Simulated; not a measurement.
## Run report: MoTe2, single-point calculation

- system: MoTe2 (slab, 6 atoms in the cell)
- method: DFT PBE+D3(BJ), scalar-relativistic, plane waves, PAW, PAW set soft_1, no spin polarisation

Figures and captions count atoms from 1; the log counts them from 0 in places.

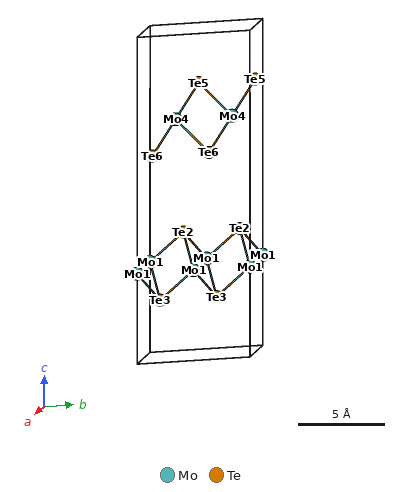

**Figure 1.** The structure as given in the input (ball-and-stick view of the 1 × 2 repeat of the cell, with the vacuum cut short, seen slightly off an axis; atoms are numbered from 1 in the order of the input). An atom can appear more than once, as a periodic image. Near neighbours in the periodic cell (some may lie outside the picture): Mo has 6 Te at 2.74 Å; Te has 3 Mo at 2.74 Å.

The input:
```yaml
crystal:
  lattice:
    - [3.4444289661, 0.0, 0.0]
    - [-1.7222144831, 2.9829629862, 0.0]
    - [0.0, 0.0, 25.0106133632]
  atoms:
    - { symbol: Mo, position: [0.0, 0.0, 0.2549978782] }
    - { symbol: Te, position: [0.3333333333, 0.6666666667, 0.3300721402] }
    - { symbol: Te, position: [0.6666666667, 0.3333333333, 0.1799236162] }
    - { symbol: Mo, position: [1.4444444444, 0.5555555556, 0.6022627196] }
    - { symbol: Te, position: [1.1111111111, -0.1111111111, 0.6773369816] }
    - { symbol: Te, position: [0.7777777778, 0.2222222222, 0.5271884576] }
basis:
  ecutwfc: 420
kpoints:
  mp_grid: { grid: [12, 12, 1] }
hamiltonian:
  xc: pbe
  pseudopotentials: { kind: paw, paw: { folder: soft_1 } }
  dispersion: d3bj
scf:
  occupations: { method: gaussian, width: 0.1 }
output:
  forces: true
  eigenvalues: true
  write_density: true
  write_potential: true
  elf: true
  volumetric_format: npy
efield:
  axis: 3
  dipole_correction: true
  ramp_width: 0.04
```

Launch command:
```bash
dft run input.yaml --threads 2 --pin off --max-ram 6144MiB --backend cpu --events-out ev --progress --plain --runs-dir out
```

What the program printed:
```
Engine: dft, x86_64-unknown-linux-gnu
Pseudopotentials: kind: paw
Pseudopotential: Mo, paw, valence charge 14, recommended cutoff 420 eV (normal), [file]
Pseudopotential: Te, paw, valence charge 16, recommended cutoff 420 eV (normal), [file]
Functional definition: PBE
  parameter kappa = 0.804
  parameter beta = 0.06672455060314922
  exchange = pbe_x(kappa = kappa, mu = beta*pi^2/3)
  correlation = pbe_c(beta = beta)
Crystal: 6 atoms, lattice volume = 256.974 Å³
Basis set: ecut = 420 eV, 4991 PW (Γ), exchange–correlation on 48×48×360 points (8 copies of the dense FFT grid, shifted against one another)
Bands: 56, of which v1, the nominal top of the filled ones, is band 46 counted from 1 (45 counted from 0)
Symmetry: 2 space group operations
Space group: Cm (ITA 8), of the structure as read, at distance tolerance 6.4e-5 Å
k-points: 43 of 144 (time reversal used)
Non-local potential: Mo, projectors of the file, l = 0: 3, l = 1: 2, l = 2: 2, l = 3: 1
Non-local potential: Te, projectors of the file, l = 0: 2, l = 1: 2, l = 2: 2, l = 3: 1
PAW form: soft (Blöchl's): semilocal exchange-correlation on the pseudo side does not see the compensation charge
PAW one-centre angular grid: Mo, 590 points (default); XC on 64 Gauss nodes
PAW one-centre angular grid: Te, 590 points (default); XC on 64 Gauss nodes
Initial density: superposition of atomic densities (neutral atoms: chi_scale 0, normalization atom)
Initial wavefunctions: pseudopotential atomic-orbital guess
Functional: x = pbe(κ = 0.804, μ = 0.2195149727645171), c = pbe(β = 0.06672455060314922)
SCF iter   1: F=—  HF=-37836.741285 eV  |F-HF|=—  |Δ(HF+E_count)|=         —  Δρ=3.60e-2  dr2=4.56e0  ethr=3.10e-3  p=-0.000 e·Å  D=-4.99e-7 V/Å  ΔV_dip=0.00 eV  dr2_dipole=8.43e-7  V_vac-E_F(+/−)=4.91/4.91 eV  ⟨swp⟩=10.4  Hψ=10759  notcnv=0
efield: sawtooth ramp at fractional position 0.9086 (placed from the atoms, in the widest stretch of the axis that holds none; the zero of the levels goes with the place), width 0.0400; the density the first Hamiltonian is built on has a dipole p = -0.000 e·Å; the dipole correction subtracts the counter field D = -4.99e-7 V/Å, which shifts the + side's vacuum level by +0.00 eV against the − side's; the planar-averaged density in the ramp window peaks in size at 6.0e-6 e/Å³
preconditioner: auto → LDOS  [insulator: Δε(μ)=0.105 eV  Ē_g=7.635 eV  σ=0.100 eV  W_gap=0.53  n_scr=60 (ndim 8)  ℏωp=13.9 eV  f_vac=0.410  D(μ)=1.91/eV (n_scr^D=8)  ε∞_Penn≈4.3  β→1.0]
SCF iter   2: F=—  HF=-37836.391655 eV  |F-HF|=—  |Δ(HF+E_count)|=   3.50e-1  Δρ=3.15e-2  dr2=3.59e0  ethr=3.10e-3  p=-0.002 e·Å  D=-1.14e-3 V/Å  ΔV_dip=0.03 eV  dr2_dipole=1.91e-4  V_vac-E_F(+/−)=3.81/3.78 eV  ⟨swp⟩=3.0  Hψ=5486  notcnv=0  defer=142
SCF iter   3: F=—  HF=-37835.498874 eV  |F-HF|=—  |Δ(HF+E_count)|=   8.93e-1  Δρ=5.45e-3  dr2=1.15e-1  ethr=3.10e-3  p=0.001 e·Å  D=4.54e-4 V/Å  ΔV_dip=-0.01 eV  dr2_dipole=6.95e-7  V_vac-E_F(+/−)=4.22/4.23 eV  ⟨swp⟩=2.8  Hψ=4705  notcnv=0  defer=142
SCF iter   4: F=—  HF=-37835.477890 eV  |F-HF|=—  |Δ(HF+E_count)|=   2.10e-2  Δρ=8.17e-4  dr2=3.29e-3  ethr=1.25e-4  p=-0.000 e·Å  D=-1.08e-4 V/Å  ΔV_dip=0.00 eV  dr2_dipole=8.64e-7  V_vac-E_F(+/−)=4.22/4.21 eV  ⟨swp⟩=2.1  Hψ=3846  notcnv=0  defer=138
SCF iter   5: F=—  HF=-37835.477388 eV  |F-HF|=—  |Δ(HF+E_count)|=   5.02e-4  Δρ=3.32e-4  dr2=7.51e-4  ethr=3.58e-6  p=0.000 e·Å  D=4.93e-5 V/Å  ΔV_dip=-0.00 eV  dr2_dipole=3.76e-8  V_vac-E_F(+/−)=4.17/4.17 eV  ⟨swp⟩=3.1  Hψ=5506  notcnv=0  defer=138
SCF iter   6: F=—  HF=-37835.477341 eV  |F-HF|=—  |Δ(HF+E_count)|=   4.68e-5  Δρ=7.92e-5  dr2=1.13e-5  ethr=8.16e-7  p=-0.000 e·Å  D=-1.12e-5 V/Å  ΔV_dip=0.00 eV  dr2_dipole=4.90e-8  V_vac-E_F(+/−)=4.18/4.18 eV  ⟨swp⟩=2.4  Hψ=3120  notcnv=0  defer=138
SCF iter   7: F=—  HF=-37835.477234 eV  |F-HF|=—  |Δ(HF+E_count)|=   1.07e-4  Δρ=1.80e-5  dr2=5.78e-7  ethr=1.22e-8  p=-0.000 e·Å  D=-2.98e-5 V/Å  ΔV_dip=0.00 eV  dr2_dipole=7.98e-9  V_vac-E_F(+/−)=4.18/4.18 eV  ⟨swp⟩=2.7  Hψ=4888  notcnv=0  defer=138
SCF iter   8: F=-37835.477234 eV  HF=-37835.477234 eV  |F-HF|=3.12e-9  |Δ(HF+E_count)|=   1.72e-7  Δρ=3.94e-6  dr2=3.96e-8  ethr=1.09e-10  p=-0.000 e·Å  D=-1.92e-5 V/Å  ΔV_dip=0.00 eV  dr2_dipole=1.13e-9  V_vac-E_F(+/−)=4.18/4.18 eV  ⟨swp⟩=21.6  Hψ=21539  notcnv=0
SCF 1 converged in 8 iterations: F = -37835.477234 eV  dr2 = 3.96e-8
  greatest PAW one-centre occupation: 0.999 electrons in one spin orbital (limit 2), on the Mo atom at site 3 (counted from 0), in its partial waves of l = 0
WARN: The output density's exchange-correlation potential varies sharply where the density is thin. Do not read a vacuum level from v_tot or v_xc, or from such a field of the output density. On a cell that repeats whose density bears no net charge and no dipole along the vacuum's axis use v_es (v_loc + v_h of the components); under efield.dipole_correction with no amplitude use v_es + v_field, which holds any external_charges[].barrier, or the levels of the report's work_function block, which leave it out; under a non-zero efield.amplitude the vacuum is tilted and has no level; on a cell that repeats and bears such a dipole with no correction it is tilted too, and efield.dipole_correction with no amplitude gives each side of its ramp a level where efield: is served; in a cell that repeats whose density bears a net charge (total_charge, or a fill off its count) it is curved and has none; of a slab under crystal.periodic whose density bears no net charge use v_es, which has a level on each side, short of where the two are joined; of another it falls or rises all the way out and has none; of a slab beside external_charges read slab_vacuum_level instead, which it has where they leave it neutral. The grid or the basis barely resolves most such structure, and the values can differ between equally converged runs; as a rule a tighter scf.convergence.dr2_threshold does not remove it. Where the density itself ripples (under the LDA too) a higher basis.ecutwfc lessens it. The files hold the spikes' plane waves up to the density's cutoff. Files: v_tot_of_output_density and the like, and their columns of v_z.tsv (output.write_potential); v_xc_of_output_density and the like, and their columns of v_comp_z.tsv (output.write_potential_components). Measured: with its Gaussian average of σ = 0.25 Å subtracted twice, the exchange-correlation potential is over 0.1 eV at 1087 of the grid points where the equally averaged density (valence and model cores) is under 1e-3 e/Å³, and 0.580 eV at the most among them, at an averaged density of 2.5e-7 e/Å³. The input density's (outcome.potential() and, of a run that writes arrays, v_tot and v_xc) is over 0.1 eV, so measured, at 1 points of its own thin density, 0.111 eV at the most. See output.write_potential in the manual, Limitations
SCF converged after 8 iterations
Free energy (F): -37835.477234 eV
Harris-Foulkes:  -37835.477234 eV  (|F-HF|=3.12e-9)
Internal energy: -37835.466867 eV  (E = F + TS)
E sigma→0 (E₀):  -37835.472051 eV
Entropy (-TS):   -0.010367 eV (-1.728 meV/atom)
Fermi energy:    5.824414 eV
Dipole field:    D = -0.000059 V/Å  (p = -0.000084 e·Å, saw-weighted, corrected)
Work function:   Φ+ = 4.1796 eV   Φ− = 4.1782 eV
Levels:          The Fermi level and band energies are counted from a zero that moves with the ramp; work functions are not
--- Per-component energies (eV) ---
  E_band       = -1801.365779
  E_kinetic    = 1535.278902
  E_local      = -51996.408892  (includes V_loc(G=0)·N_el)
  E_nonlocal   = 564.725415
  E_hartree    = 25424.474362
  E_xc         = -841.776926
  E_vxc        = -846.575041  (∫ρ·V_xc dr)
  E_paw        = -25111.571451  (= ΣΔE_a)
  E_vpaw       = -1907.345344  (= ΣTr[D̂ρ^β])
  E_aug_tail   = 0.000462  (compensation charges beyond the density's cutoff)
  E_efield     = 0.000000  (sawtooth field / dipole correction)
  E_vefield    = 0.000000  (∫n·V_field dr)
  E_ewald      = 12592.432077
  E_disp       = -2.620816  (pairwise vdW)
  E_smearing   = -0.010367  (= −TS)
  E_closure    = 0.000000  (closes the sum)
  Σ components = -37835.477234   (vs F -37835.477234, Δ=0.00e0)
--- Forces (eV/Å), atoms counted from 1 ---
  atom   1  Mo     0.00056678    -0.00032723     0.01377347
  atom   2  Te    -0.00013871     0.00008008     0.08946130
  atom   3  Te    -0.00005396     0.00003115     0.00533045
  atom   4  Mo     0.00032043    -0.00018500    -0.01383113
  atom   5  Te    -0.00010251     0.00005918    -0.00503471
  atom   6  Te    -0.00059228     0.00034195    -0.08969672
  max |Σ_I F_I| component: 2.67e-6 eV/Å
--- Band table (eV; the first three rows and the last of 43) ---
  k-point 0: bands = ["-55.4757", "-55.4753", "-31.4278", "-31.4278", "-31.4273", "-31.4273", "-31.4204", "-31.4204", "-31.4199", "-31.4199", "-31.3466", "-31.3466", "-31.3462", "-31.3462", "-31.3404", "-31.3404", "-31.3399", "-31.3399", "-31.3216", "-31.3212", "-31.3204", "-31.3200", "-29.6188", "-29.6186", "-29.4830", "-29.4830", "-29.4826", "-29.4825", "-7.6291", "-7.6203", "-6.8696", "-6.8559", "0.0389", "0.1261", "2.7632", "3.0342", "3.4949", "3.4950", "3.4955", "3.4956", "4.2972", "4.4472", "5.1205", "5.1206", "5.1210", "5.1210", "7.5029", "7.5057", "7.5073", "7.5103", "9.2261", "9.5376", "9.5654", "9.5703", "9.5730", "9.5781"]
  k-point 1: bands = ["-55.4748", "-55.4745", "-31.4274", "-31.4269", "-31.4258", "-31.4253", "-31.4213", "-31.4208", "-31.4186", "-31.4182", "-31.3474", "-31.3474", "-31.3469", "-31.3469", "-31.3422", "-31.3417", "-31.3404", "-31.3400", "-31.3208", "-31.3204", "-31.3195", "-31.3190", "-29.6140", "-29.6138", "-29.4940", "-29.4936", "-29.4852", "-29.4847", "-7.5212", "-7.5124", "-6.7947", "-6.7813", "0.1666", "0.2539", "2.5170", "2.6836", "3.5403", "3.5408", "3.6136", "3.7058", "4.3002", "4.4299", "4.9363", "4.9511", "4.9997", "5.0002", "7.0330", "7.0612", "7.5190", "7.5211", "8.8752", "8.8855", "9.3714", "9.3920", "9.3961", "9.6855"]
  k-point 2: bands = ["-55.4726", "-55.4722", "-31.4263", "-31.4258", "-31.4238", "-31.4233", "-31.4204", "-31.4200", "-31.4137", "-31.4133", "-31.3509", "-31.3504", "-31.3492", "-31.3488", "-31.3454", "-31.3450", "-31.3407", "-31.3402", "-31.3187", "-31.3182", "-31.3169", "-31.3164", "-29.6012", "-29.6010", "-29.5239", "-29.5235", "-29.4912", "-29.4908", "-7.2056", "-7.1970", "-6.5765", "-6.5640", "0.5320", "0.6188", "2.0582", "2.1509", "3.5275", "3.5866", "3.6058", "3.6064", "4.0216", "4.1100", "4.5661", "4.6586", "4.7982", "4.7988", "6.4181", "6.4789", "7.4322", "7.4359", "7.8651", "7.9452", "9.0962", "9.1026", "9.7113", "10.0425"]
  k-point 42: bands = ["-55.4634", "-55.4630", "-31.4380", "-31.4375", "-31.4214", "-31.4209", "-31.3984", "-31.3980", "-31.3937", "-31.3933", "-31.3705", "-31.3701", "-31.3564", "-31.3559", "-31.3488", "-31.3484", "-31.3421", "-31.3416", "-31.3111", "-31.3106", "-31.3054", "-31.3049", "-29.6473", "-29.6468", "-29.5468", "-29.5465", "-29.5159", "-29.5155", "-5.4796", "-5.4733", "-5.0719", "-5.0638", "-0.6233", "-0.6145", "0.4708", "0.4880", "1.8843", "1.9305", "3.0232", "3.0252", "3.3862", "3.4851", "3.8063", "3.8425", "5.3100", "5.3190", "6.6934", "6.6939", "6.8477", "6.9059", "8.7327", "8.8301", "8.8533", "8.8892", "9.6563", "9.9872"]
```

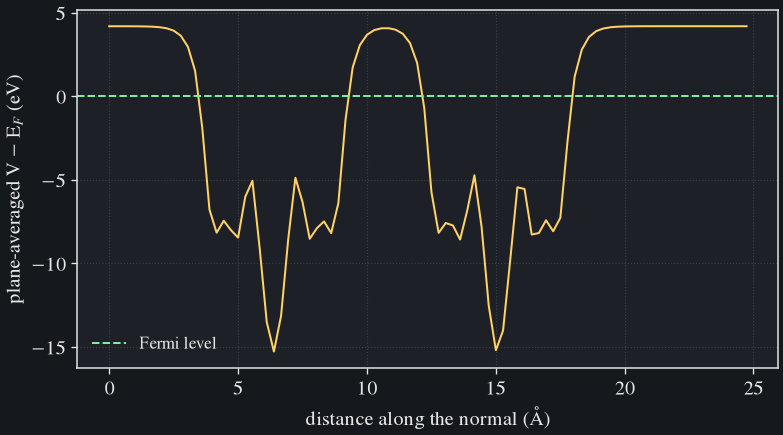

**Figure 2.** Plane average of the electrostatic potential energy of an electron across the cell, from the Fermi level. The vacuum level lies 4.18 eV above the Fermi level.

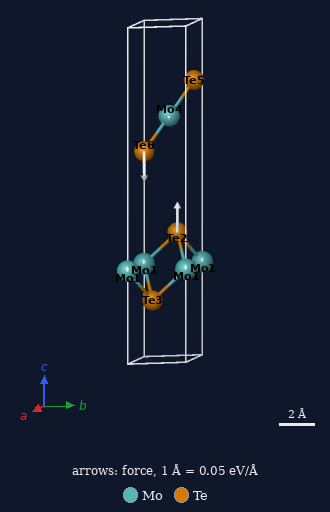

**Figure 3.** Forces on the atoms as white arrows (ball-and-stick view of the cell of the calculation, with the vacuum cut short, seen slightly off an axis; atoms are numbered from 1 in the order of the input); the smallest are left out. The largest act on Te2, Te6 (0.09 eV/Å). The geometry is not a stationary point of this energy.

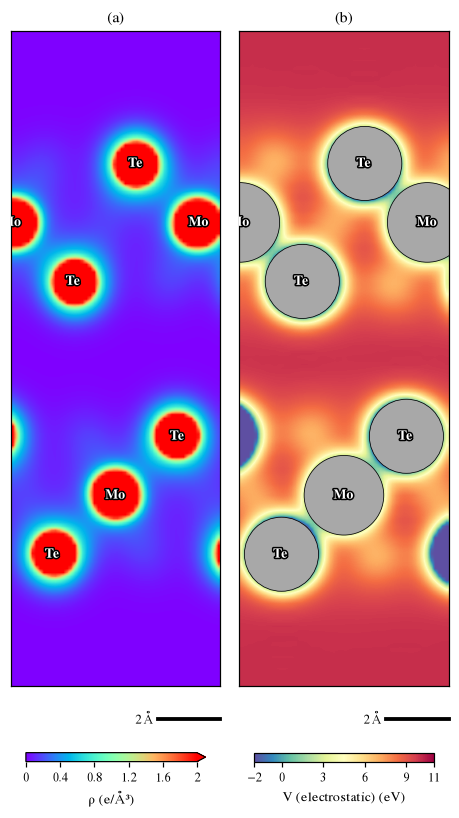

**Figure 4.** (a) valence charge density (pseudo); (b) electrostatic potential (local pseudopotential plus Hartree) felt by an electron on the (110) plane of the calculation cell, a cut from vacuum to vacuum. Grey discs, where drawn, cover atomic cores. The section cuts through Mo and Te sites. Te–Mo (2.73 Å): ρ is about 0.42 e/Å³ halfway. The density dies away to nearly zero in the vacuum. The fields are those of the smooth PAW valence density.

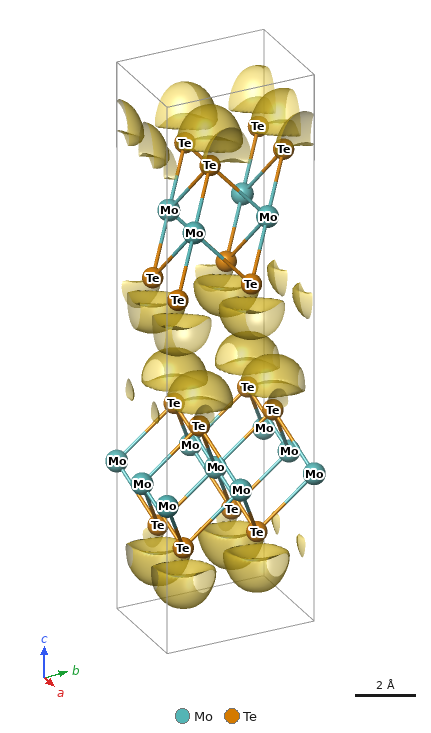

**Figure 5.** Isosurface of the electron localisation function at 0.65 (yellow), seen slightly off an axis. Core shells and regions of very low density are left out. Sticks mark near contacts. Profiles from the grid: Te–Mo (2.73 Å): the ELF is about 0.45 at the midpoint.

Summary:

- outcome: converged
- electrons treated: 92
- free energy: −37835.4772 eV
- work function, top face: 4.18 eV
- work function, bottom face: 4.18 eV
- Fermi energy: 5.824 eV
- gap on the k-point mesh: none (metallic)
- work function (upper face): 4.18 eV
- largest force (length of the vector): 0.090 eV/Å
- hardware: 2 threads of AMD EPYC (Zen 5), 32 GiB of memory available, shared host
- wall time: 13 s (CPU time 25 s)
- peak memory: 0.81 GiB

Remarks:

The program warns: the exchange-correlation potential is rough where the density is thin.
